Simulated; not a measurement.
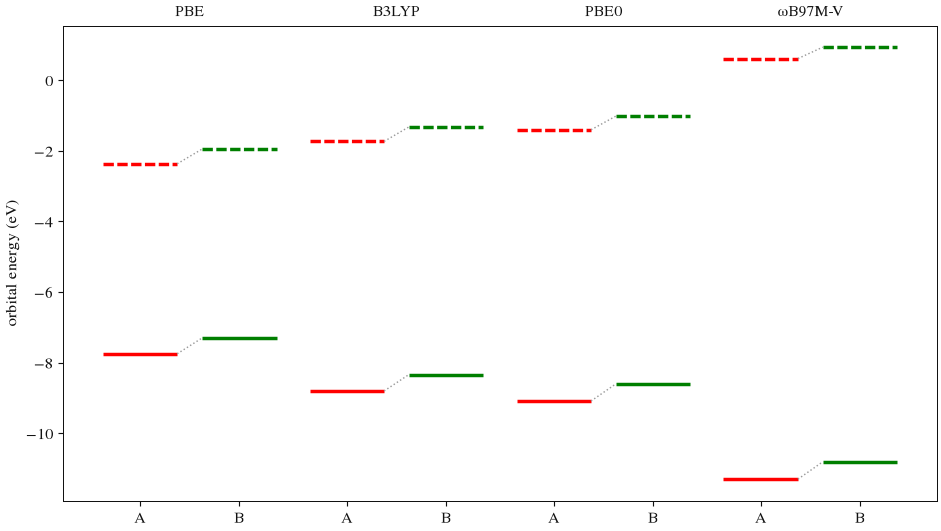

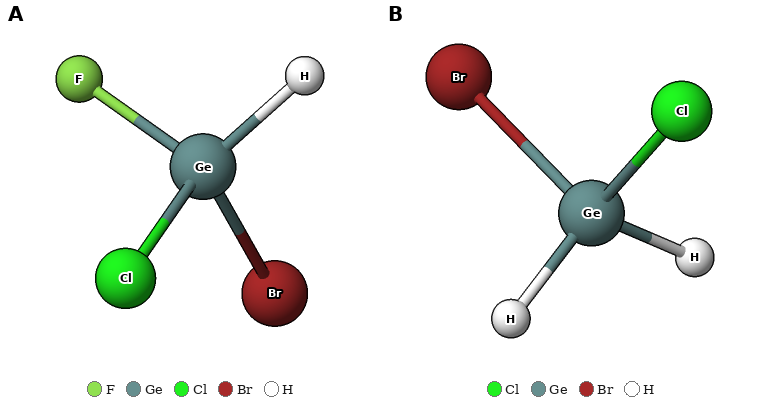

One change: A, GeHBrClF (SMILES [F][Ge@@H]([Cl])[Br]), becomes B, GeH₂BrCl (SMILES [Cl][GeH2][Br]). F on Ge is replaced by H. HOMO (solid) and LUMO (dashed) computed in def2-TZVPP at PBE0-D4/def2-TZVP geometries, both minima by their frequencies, gas phase. Empty levels above zero depend strongly on the basis.

Question: What does the change do to HOMO and LUMO?

Answer: PBE: the HOMO rises by 0.45 eV, the LUMO rises by 0.42 eV, and the separation goes from 5.38 to 5.35 eV. B3LYP: the HOMO rises by 0.47 eV, the LUMO rises by 0.41 eV, and the separation goes from 7.07 to 7.01 eV. PBE0: the HOMO rises by 0.49 eV, the LUMO rises by 0.39 eV, and the separation goes from 7.68 to 7.58 eV. ωB97M-V: the HOMO rises by 0.49 eV, the LUMO rises by 0.32 eV, and the separation goes from 11.91 to 11.74 eV.

Question: Do the functionals agree on the effect?

Answer: They agree on the direction for both levels; the HOMO shift lies between 0.45 and 0.49 eV and the LUMO shift between 0.32 and 0.42 eV, while the separations themselves differ by up to 6.5 eV between functionals.
